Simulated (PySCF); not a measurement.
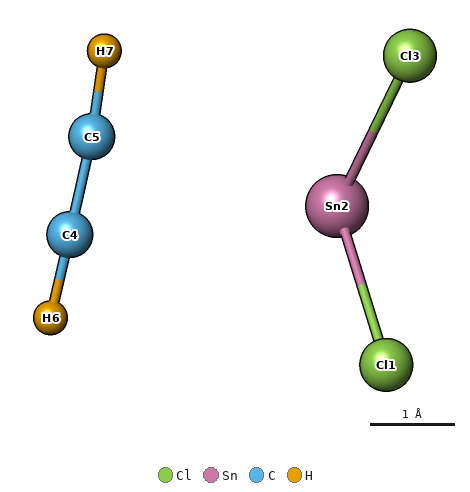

Fig. 1: The structure as given in the input (ball-and-stick view, seen on its broad side; atoms are numbered from 1 in the order of the input). Sticks mark near contacts. Bond lengths as drawn: Cl–Sn 2.40 to 2.41 Å, C–C 1.21 Å and C–H 1.03 to 1.05 Å.

**Geometry relaxation, with input and output: C₂H₂Cl₂Sn**

C₂H₂Cl₂Sn, SMILES [Cl][Sn][Cl].C#C, computed with PBE0-D3(BJ)/def2-SVP geometry optimisation, gas phase (PySCF 2.14.0).

### The input
```
{"job": {"xc": "PBE0", "basis": "def2-SVP", "d3": "d3bj", "grid": 2, "kind": "geom", "shake": 0.01}, "charge": 0, "multiplicity": 1, "parts": [{"atoms": "0-2", "charge": 0, "multiplicity": 1}, {"atoms": "3-6", "charge": 0, "multiplicity": 1}]}
Cl     1.247315    -1.355832    -0.586250
Sn    -0.382308    -0.279008     0.829752
Cl    -0.763157     1.739216    -0.407447
C      1.939059     0.393433     3.078433
C      1.346143     1.430877     2.893566
H      2.425290    -0.500551     3.257499
H      0.905402     2.377453     2.771015
```

The first line tells a small driver script what to run in PySCF; the rest is the geometry in Å.

Run on 1 CPU thread, shared host.

Command:
```bash
OMP_NUM_THREADS=1 python <driver script> task.json out
```

### Output
```
step   0  E = -1211.40372944  max force = 0.032902
step   1  E = -1211.40759768  max force = 0.004363
step   2  E = -1211.40801207  max force = 0.001658
step   3  E = -1211.40864139  max force = 0.005078
step   4  E = -1211.40907794  max force = 0.002487
step   5  E = -1211.40920820  max force = 0.001551
step   6  E = -1211.40928292  max force = 0.000463
step   7  E = -1211.40930619  max force = 0.000501
step   8  E = -1211.40932448  max force = 0.000365
step   9  E = -1211.40932828  max force = 0.000215
optimisation converged
```

### Trajectory as extended XYZ (Å, eV, eV/Å), 10 frames, from step=0 to step=9
```
7
Properties=species:S:1:pos:R:3:forces:R:3 step=0 energy=-32963.97451
Cl    1.2473   -1.3558   -0.5863   -0.0322   0.1220   0.0990
Sn   -0.3823   -0.2790    0.8297   -0.0181  -0.2309   0.0293
Cl   -0.7632    1.7392   -0.4074    0.0816   0.1013   0.0122
C     1.9391    0.3934    3.0784   -0.9322   1.4208  -0.3278
C     1.3461    1.4309    2.8936    0.5107  -0.6685   0.1271
H     2.4253   -0.5006    3.2575    0.9442  -1.6919   0.2757
H     0.9054    2.3775    2.7710   -0.5541   0.9471  -0.2155
7
Properties=species:S:1:pos:R:3:forces:R:3 step=1 energy=-32964.07977
Cl    1.2603   -1.3194   -0.5086    0.0600   0.0030   0.0359
Sn   -0.4080   -0.3446    0.9126   -0.0612  -0.0220   0.0093
Cl   -0.7099    1.7308   -0.2710    0.0469   0.0350   0.0973
C     1.9115    0.4019    2.9814    0.0599  -0.1832  -0.0025
C     1.3495    1.4600    2.8059   -0.0949   0.2243  -0.0378
H     2.4293   -0.5275    3.1571   -0.0333   0.0440  -0.0543
H     0.8716    2.4169    2.6603    0.0226  -0.1012  -0.0478
7
Properties=species:S:1:pos:R:3:forces:R:3 step=2 energy=-32964.09104
Cl    1.2711   -1.3166   -0.4880    0.0404   0.0177   0.0508
Sn   -0.4039   -0.3482    0.9349   -0.0526  -0.0516  -0.0070
Cl   -0.6967    1.7415   -0.2260    0.0436   0.0430   0.0853
C     1.9017    0.3984    2.9549   -0.0271  -0.0115  -0.0341
C     1.3410    1.4586    2.7784    0.0202   0.0092  -0.0020
H     2.4185   -0.5305    3.1279   -0.0041  -0.0022  -0.0380
H     0.8631    2.4116    2.6262   -0.0204  -0.0046  -0.0549
7
Properties=species:S:1:pos:R:3:forces:R:3 step=3 energy=-32964.10817
Cl    1.3338   -1.2901   -0.3478   -0.0090   0.0332   0.0477
Sn   -0.3901   -0.3869    1.0731   -0.0843  -0.1422  -0.0784
Cl   -0.6201    1.8011    0.0740   -0.0839   0.0637  -0.1045
C     1.8464    0.3821    2.7782   -0.0999   0.1999  -0.0303
C     1.2997    1.4521    2.5975    0.2611  -0.2441   0.1565
H     2.3577   -0.5496    2.9367    0.0756  -0.0738   0.0247
H     0.8164    2.3903    2.4038   -0.0596   0.1632  -0.0158
7
Properties=species:S:1:pos:R:3:forces:R:3 step=4 energy=-32964.12005
Cl    1.3063   -1.2992   -0.3987    0.0006   0.0291   0.0538
Sn   -0.4158   -0.3801    1.0081   -0.0160  -0.0041  -0.0483
Cl   -0.6743    1.7737   -0.0585    0.0081  -0.0200   0.0493
C     1.8821    0.3909    2.8530   -0.0805   0.0942  -0.0501
C     1.3358    1.4610    2.6811    0.0736  -0.1279   0.0179
H     2.3913   -0.5440    3.0095    0.0315  -0.0228  -0.0012
H     0.8542    2.4067    2.5038   -0.0173   0.0515  -0.0214
7
Properties=species:S:1:pos:R:3:forces:R:3 step=5 energy=-32964.12359
Cl    1.3159   -1.2900   -0.3698    0.0075   0.0185   0.0336
Sn   -0.4237   -0.3886    1.0251   -0.0147  -0.0014  -0.0266
Cl   -0.6773    1.7778   -0.0168   -0.0099  -0.0120   0.0174
C     1.8795    0.3878    2.8239   -0.0505   0.0549  -0.0315
C     1.3386    1.4611    2.6557    0.0471  -0.0798   0.0132
H     2.3886   -0.5481    2.9764    0.0246  -0.0125   0.0005
H     0.8584    2.4074    2.4747   -0.0041   0.0323  -0.0067
7
Properties=species:S:1:pos:R:3:forces:R:3 step=6 energy=-32964.12563
Cl    1.3313   -1.2732   -0.3288    0.0129   0.0045   0.0043
Sn   -0.4385   -0.3970    1.0426   -0.0065   0.0025   0.0024
Cl   -0.6968    1.7790    0.0234   -0.0238  -0.0032  -0.0147
C     1.8802    0.3815    2.7880    0.0048  -0.0104   0.0020
C     1.3474    1.4596    2.6286   -0.0034   0.0080  -0.0005
H     2.3910   -0.5551    2.9339    0.0055   0.0008  -0.0038
H     0.8718    2.4094    2.4483    0.0106  -0.0022   0.0103
7
Properties=species:S:1:pos:R:3:forces:R:3 step=7 energy=-32964.12626
Cl    1.3385   -1.2646   -0.3162    0.0115   0.0016  -0.0035
Sn   -0.4444   -0.3977    1.0443   -0.0011   0.0037   0.0095
Cl   -0.7138    1.7758    0.0240   -0.0171  -0.0036  -0.0121
C     1.8833    0.3784    2.7800    0.0187  -0.0200   0.0103
C     1.3528    1.4584    2.6266   -0.0185   0.0257  -0.0078
H     2.3951   -0.5585    2.9214   -0.0031   0.0029  -0.0074
H     0.8800    2.4106    2.4511    0.0095  -0.0104   0.0110
7
Properties=species:S:1:pos:R:3:forces:R:3 step=8 energy=-32964.12676
Cl    1.3506   -1.2511   -0.3040    0.0043   0.0011  -0.0071
Sn   -0.4486   -0.3983    1.0453    0.0070   0.0019   0.0096
Cl   -0.7396    1.7685    0.0181   -0.0035  -0.0050  -0.0019
C     1.8880    0.3752    2.7722    0.0183  -0.0072   0.0122
C     1.3581    1.4569    2.6290   -0.0188   0.0150  -0.0100
H     2.4008   -0.5625    2.9043   -0.0081   0.0017  -0.0098
H     0.8881    2.4122    2.4638    0.0007  -0.0075   0.0071
7
Properties=species:S:1:pos:R:3:forces:R:3 step=9 energy=-32964.12686
Cl    1.3565   -1.2456   -0.3033    0.0023   0.0013  -0.0058
Sn   -0.4464   -0.3996    1.0460    0.0063  -0.0005   0.0058
Cl   -0.7477    1.7641    0.0159    0.0005  -0.0041   0.0021
C     1.8892    0.3755    2.7700    0.0105   0.0018   0.0081
C     1.3571    1.4568    2.6318   -0.0110   0.0031  -0.0068
H     2.4026   -0.5627    2.8962   -0.0046   0.0002  -0.0079
H     0.8861    2.4124    2.4724   -0.0039  -0.0019   0.0045
```

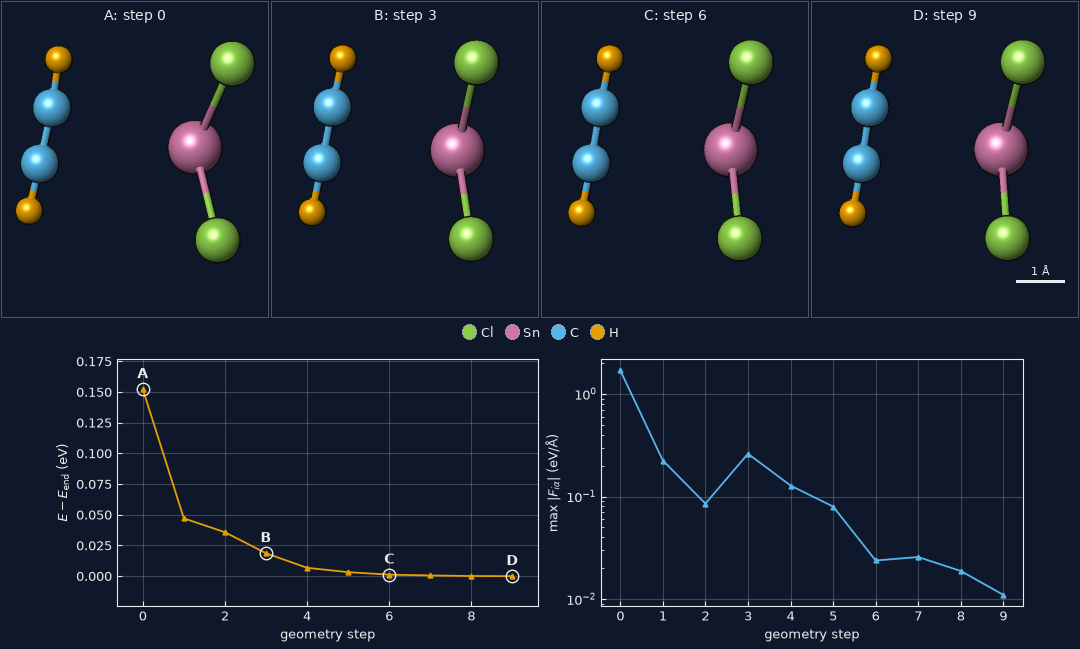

Fig. 2: Frames of the relaxation (ball-and-stick view, seen on its broad side) above the curves, on which the letters mark them (steps are counted from 0).

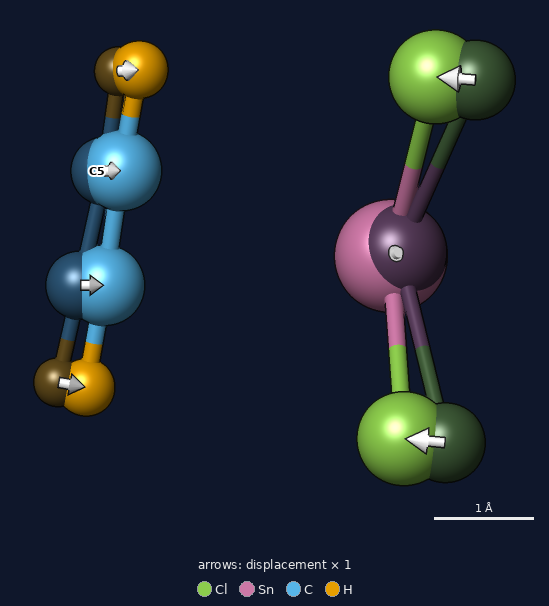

Fig. 3: Start (faint) and end (solid) with the displacements as white arrows, at true length (ball-and-stick view, seen on its broad side). The two geometries are laid on each other by the best rigid fit. The energy falls by 0.152 eV in 9 geometry steps. The largest force component goes from 1.7 to 0.011 eV/Å. The atom that moves furthest after the best rigid fit is Cl1 (0.42 Å). By element the largest moves are Cl 0.42 Å, H 0.29 Å, C 0.25 Å, Sn 0.17 Å. Distances before and after: C4–H6 1.033 → 1.077 Å, C5–H7 1.051 → 1.077 Å, Sn2–Cl3 2.398 → 2.415 Å, Cl1–Sn2 2.413 → 2.406 Å. Among the angles that change: C4–C5–H7 174.8° → 178.0°. (Atoms are counted from 1 in the order of the input.)

### Key numbers

```csv
quantity,value
outcome,converged
total energy,−1211.409328 hartree
dipole moment,3.82 D
point group,C1
wall time,2.9 min
peak memory,0.52 GiB
```

Hardware: one thread of Intel Xeon at 2.5 GHz. The machine was shared with other jobs.
